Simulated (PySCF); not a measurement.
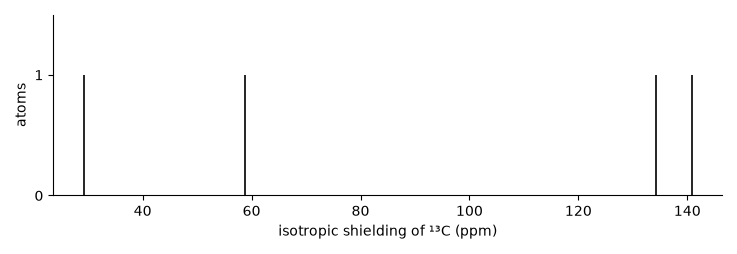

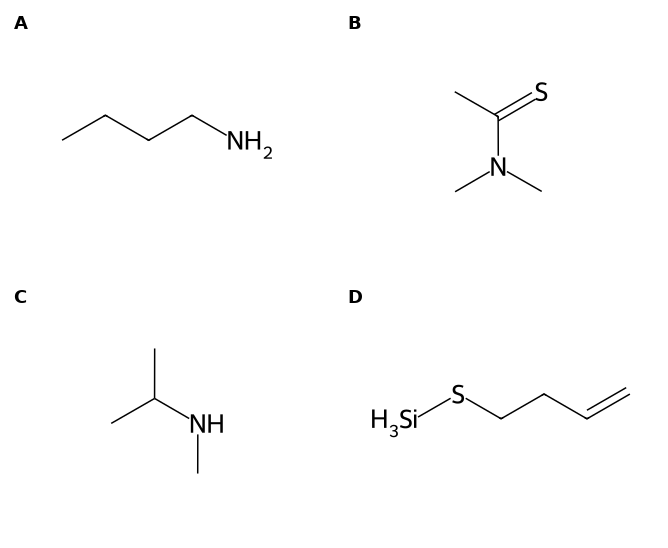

The sticks are computed shieldings of one of the molecules, for one fixed geometry (PBE0-D3(BJ)/def2-SVP) with near-equal lines merged to their mean. Low shielding means a high chemical shift. Method: GIAO BLYP/pcSseg-1 NMR shielding, non-relativistic, gas phase (PySCF 2.14.0).

> Which molecule gives this pattern?

D, `C=CCCS[SiH3]`. Its 4 C atoms give lines at 29.2, 58.8, 134.3, 140.8 ppm.

Timing: 4 timed runs behind this (BLYP/pcSseg-1 NMR shielding; inputs of 15 to 16 atoms) took 21 to 36 s of wall time each, on one thread (processor not recorded).
